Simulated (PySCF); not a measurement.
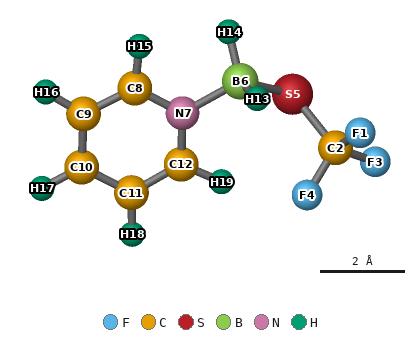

Figure 1. The input geometry of the first run (ball-and-stick view, seen at a tilt; atoms are numbered from 1 in the order of the input).

**What a change does: NMR shielding calculation on C6H7BF3NS**

System: C6H7BF3NS.
Method of the first run: GIAO PBE0/pcSseg-1 NMR shielding, non-relativistic, gas phase (PySCF 2.14.0).

The geometry comes from this level: PBE0-D3(BJ)/def2-SVP. Text and figures count atoms from 1; the logs count them from 0 in places.

## Input file, the first run
```
{"job": {"kind": "nmr", "xc": "PBE0", "basis": "pcSseg-1"}, "charge": 0, "multiplicity": 1}
F      3.781435     0.857713     1.046475
C      3.313141    -0.001430     0.144787
F      4.358559    -0.530713    -0.489537
F      2.742098    -1.003829     0.850951
S      2.203008     0.742803    -1.055379
B      0.823253     1.423841     0.061207
N     -0.445079     0.429798     0.071394
C     -1.671085     0.969418     0.129444
C     -2.812523     0.186910     0.211224
C     -2.677631    -1.199549     0.228932
C     -1.400300    -1.749044     0.164902
C     -0.303866    -0.902877     0.083909
H      1.196482     1.528269     1.213649
H      0.419475     2.467576    -0.415719
H     -1.703287     2.059895     0.103159
H     -3.791508     0.666452     0.251752
H     -3.558122    -1.843262     0.288291
H     -1.241493    -2.828303     0.174408
H      0.721503    -1.268937     0.021638
```

The first line tells a small driver script what to run in PySCF; the rest is the geometry in Å.

Launched with:
```bash
OMP_NUM_THREADS=1 python <driver script> task.json out
```

Hardware: 1 CPU thread, shared host.

## Output (the first run)
```
coarse grid: 17888 points
cycle   1  E = -1009.0955163312  dE =  2.059e+00  |g| = 9.217e-01  |ddm| = 4.084e+00
cycle   2  E = -1008.9293679667  dE =  1.661e-01  |g| = 1.403e+00  |ddm| = 1.327e+00
cycle   3  E = -1009.2565680238  dE = -3.272e-01  |g| = 6.464e-02  |ddm| = 7.617e-01
cycle   4  E = -1009.2570844699  dE = -5.164e-04  |g| = 5.363e-02  |ddm| = 1.451e-01
cycle   5  E = -1009.2577524015  dE = -6.679e-04  |g| = 2.139e-02  |ddm| = 6.309e-02
cycle   6  E = -1009.2578607105  dE = -1.083e-04  |g| = 3.478e-03  |ddm| = 2.000e-02
cycle   7  E = -1009.2578631037  dE = -2.393e-06  |g| = 1.195e-03  |ddm| = 3.474e-03
final grid: 173616 points
cycle   8  E = -1009.3467892338  dE = -6.770e-05  |g| = 8.782e-03  |ddm| = 4.423e-02
cycle   9  E = -1009.3467836241  dE =  5.610e-06  |g| = 1.055e-02  |ddm| = 1.726e-02
cycle  10  E = -1009.3468075186  dE = -2.389e-05  |g| = 1.357e-03  |ddm| = 9.198e-03
cycle  11  E = -1009.3468078725  dE = -3.539e-07  |g| = 4.766e-04  |ddm| = 1.327e-03
cycle  12  E = -1009.3468079189  dE = -4.637e-08  |g| = 1.666e-04  |ddm| = 4.715e-04
cycle  13  E = -1009.3468079252  dE = -6.319e-09  |g| = 4.786e-05  |ddm| = 1.832e-04
cycle  14  E = -1009.3468079258  dE = -5.725e-10  |g| = 1.231e-05  |ddm| = 5.857e-05
converged SCF energy = -1009.3468079258

GIAO shielding tensors (ppm)
atom      isotropic    diamagn.    paramagn.     s11        s22        s33       span
  0 F      224.913     471.809    -246.896    144.103    204.924    325.712    181.610
  1 C       41.226     247.534    -206.308     24.508     37.008     62.162     37.654
  2 F      231.956     467.804    -235.848    152.048    217.181    326.638    174.590
  3 F      218.971     480.793    -261.822    142.188    180.485    334.240    192.052
  4 S      445.358    1058.078    -612.720    275.021    366.949    694.104    419.082
  5 B      111.252     187.680     -76.429     88.317    112.276    133.162     44.844
  6 N      -23.018     332.069    -355.088   -168.276   -150.235    249.456    417.732
  7 C       31.533     249.678    -218.144    -68.890     20.903    142.588    211.478
  8 C       55.190     257.640    -202.451    -53.671     43.391    175.849    229.521
  9 C       38.653     253.534    -214.881    -75.497     10.058    181.399    256.896
 10 C       53.710     256.964    -203.254    -57.005     41.633    176.503    233.508
 11 C       29.196     254.204    -225.008    -72.076      2.070    157.595    229.670
 12 H       27.062      30.070      -3.008     22.529     29.095     29.562      7.033
 13 H       27.688      30.407      -2.719     21.511     29.674     31.878     10.367
 14 H       22.458      30.642      -8.184     17.372     21.825     28.177     10.805
 15 H       23.810      28.519      -4.709     20.454     24.478     26.498      6.045
 16 H       23.283      28.118      -4.835     20.179     23.520     26.149      5.970
 17 H       23.638      30.363      -6.725     20.101     23.674     27.139      7.037
 18 H       21.387      32.622     -11.235     15.116     19.479     29.566     14.450
```

The input of the second run differs as follows (lines with − go, lines with + come):
```diff
-"xc": "PBE0"
-"basis": "pcSseg-1"
+"xc": "KT2"
+"basis": "pcSseg-2"
+"pop": false
```

How does the second run compare with the first run?

The total energies belong to different models, so their difference says nothing on which is more stable or more accurate. The HOMO goes from −6.82 to −5.70 eV. The LUMO goes from −2.39 to −3.18 eV. The dipole moment goes from 8.54 to 8.17 D. Of all shieldings, the largest change is that of F4, by −27.7 ppm. The functional changes from PBE0 to KT2. The SCF takes 17 iterations against 14. The basis functions go from 246 to 537.

## Output (the second run)
```
coarse grid: 17888 points
cycle   1  E = -1022.7558333071  dE =  1.798e+00  |g| = 1.161e+00  |ddm| = 4.019e+00
cycle   2  E = -1022.2478241012  dE =  5.080e-01  |g| = 2.141e+00  |ddm| = 1.893e+00
cycle   3  E = -1022.9755792068  dE = -7.278e-01  |g| = 1.877e-01  |ddm| = 1.155e+00
cycle   4  E = -1022.9826516809  dE = -7.072e-03  |g| = 9.365e-02  |ddm| = 3.484e-01
cycle   5  E = -1022.9840018345  dE = -1.350e-03  |g| = 6.482e-02  |ddm| = 1.250e-01
cycle   6  E = -1022.9850765293  dE = -1.075e-03  |g| = 1.036e-02  |ddm| = 5.598e-02
cycle   7  E = -1022.9850989476  dE = -2.242e-05  |g| = 3.736e-03  |ddm| = 1.232e-02
cycle   8  E = -1022.9851019068  dE = -2.959e-06  |g| = 1.419e-03  |ddm| = 4.141e-03
final grid: 173616 points
cycle   9  E = -1023.0191360438  dE = -8.119e-04  |g| = 3.391e-02  |ddm| = 4.885e-01
cycle  10  E = -1023.0187892824  dE =  3.468e-04  |g| = 5.716e-02  |ddm| = 4.634e-02
cycle  11  E = -1023.0192932131  dE = -5.039e-04  |g| = 5.187e-03  |ddm| = 3.112e-02
cycle  12  E = -1023.0192971498  dE = -3.937e-06  |g| = 2.868e-03  |ddm| = 6.944e-03
cycle  13  E = -1023.0192993458  dE = -2.196e-06  |g| = 8.695e-04  |ddm| = 2.852e-03
cycle  14  E = -1023.0192995464  dE = -2.006e-07  |g| = 2.421e-04  |ddm| = 1.056e-03
cycle  15  E = -1023.0192995612  dE = -1.478e-08  |g| = 6.698e-05  |ddm| = 3.354e-04
cycle  16  E = -1023.0192995622  dE = -1.051e-09  |g| = 2.767e-05  |ddm| = 9.315e-05
cycle  17  E = -1023.0192995624  dE = -1.603e-10  |g| = 9.250e-06  |ddm| = 2.138e-05
converged SCF energy = -1023.0192995624

GIAO shielding tensors (ppm)
atom      isotropic    diamagn.    paramagn.     s11        s22        s33       span
  0 F      201.524     466.598    -265.074    118.017    178.821    307.735    189.718
  1 C       33.943     245.158    -211.215     17.039     30.820     53.969     36.930
  2 F      209.247     462.594    -253.347    129.857    186.284    311.600    181.744
  3 F      191.312     479.053    -287.741    117.962    145.401    310.572    192.610
  4 S      428.504    1060.958    -632.454    284.302    360.782    640.429    356.127
  5 B      107.970     192.334     -84.364     84.066    109.314    130.529     46.463
  6 N      -18.424     321.573    -339.997   -163.524   -133.864    242.117    405.642
  7 C       37.686     255.974    -218.288    -55.826     31.943    136.940    192.766
  8 C       59.447     255.648    -196.200    -43.193     51.082    170.453    213.646
  9 C       45.808     254.969    -209.161    -60.932     21.381    176.975    237.907
 10 C       57.793     257.700    -199.907    -46.744     48.958    171.165    217.909
 11 C       35.104     260.666    -225.563    -59.263     11.514    153.060    212.323
 12 H       26.839      31.281      -4.442     22.599     28.578     29.339      6.740
 13 H       27.499      31.340      -3.841     21.756     29.335     31.405      9.649
 14 H       22.523      31.877      -9.354     17.970     21.483     28.117     10.147
 15 H       23.979      26.487      -2.508     20.889     24.429     26.619      5.731
 16 H       23.501      25.707      -2.205     20.675     23.648     26.181      5.506
 17 H       23.763      29.862      -6.099     20.530     23.577     27.182      6.651
 18 H       21.290      35.001     -13.711     15.594     18.800     29.475     13.881
```

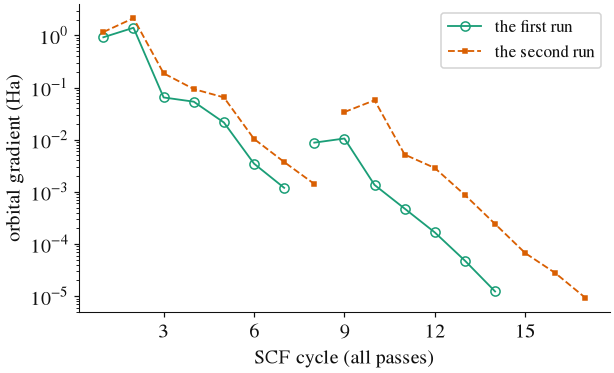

Figure 2. Convergence of the two runs: orbital gradient against the SCF cycle. A break in a curve parts two SCF passes (coarse and final grid). The first run takes 14 cycles in all, and the second run takes 17.

## The two runs side by side

| quantity | the first run | the second run |
| --- | --- | --- |
| outcome | converged | converged |
| total energy (hartree) | −1009.346808 | −1023.019300 |
| HOMO (eV) | −6.82 | −5.70 |
| LUMO (eV) | −2.39 | −3.18 |
| dipole moment (D) | 8.54 | 8.17 |
| shielding of F1 (ppm) | 224.9 | 201.5 |
| shielding of C2 (ppm) | 41.2 | 33.9 |
| shielding of F3 (ppm) | 232.0 | 209.2 |
| shielding of F4 (ppm) | 219.0 | 191.3 |
| shielding of S5 (ppm) | 445.4 | 428.5 |
| shielding of C8 (ppm) | 31.5 | 37.7 |
| shielding of C10 (ppm) | 38.7 | 45.8 |
| SCF iterations | 14 | 17 |
| basis functions | 246 | 537 |
| wall time (shared host) | 51 s | 3.3 min |

Hardware used for the timed runs behind this: one thread of Arm Neoverse V2. The machines were shared with other jobs.
